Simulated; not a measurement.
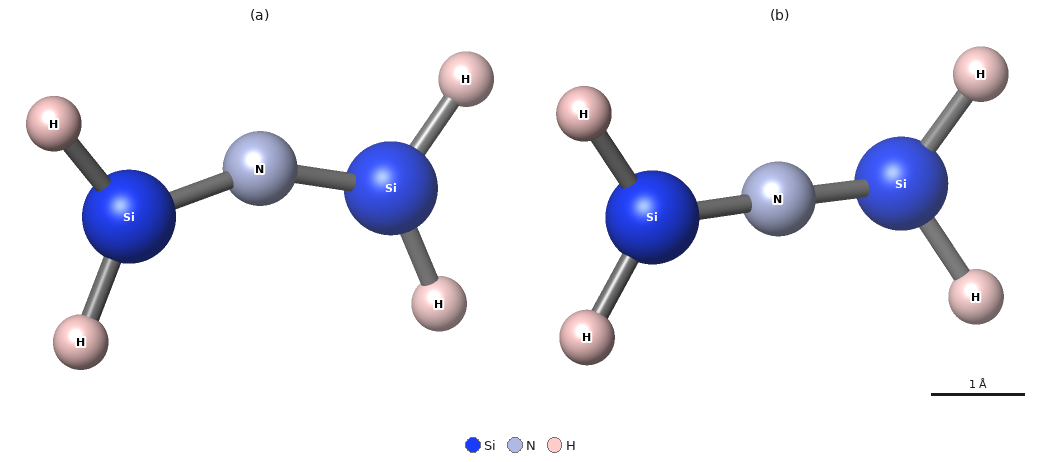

The structure of Si₂NH₄ (multiplicity 2) before (left) and after (right) a relaxation, at one scale.

Style: ball-and-stick. Shown at a tilt.

Level of theory: UKS PBE0-D4/def2-TZVP. Settings: force threshold 0.005 eV/Å; at most 200 steps.

### What changed between the two?

The N atom moves most after the best rigid fit: 0.35 Å. By element the largest moves are N 0.35 Å, Si 0.28 Å, H 0.22 Å. Some distances before and after: N–Si 1.648 → 1.588 Å, H–Si 1.454 → 1.488 Å. Bond angles that change, for instance: Si–N–Si 153.6° → 174.4°, N–Si–H 127.0° → 116.9°, N–Si–H 116.3° → 122.8°. The energy falls by 13.5 kJ/mol in 34 accepted moves (39 points after the start). Largest force component: 1.5 eV/Å at the start, 0.0042 eV/Å at the end. The line search rejected the trial steps at points 17, 19, 23, 25, 32 of the run, counted from 0.

The PBE0-D4/def2-TZVP relaxation behind this (7 atoms in its input) took 67 s (wall time) on 2 threads of Intel Xeon 6975P-C. The command was `dft run in.yaml --threads 2 --pin off --events-out ev --progress --plain --max-ram 4352MiB`. The host was shared, and the program was a development build.
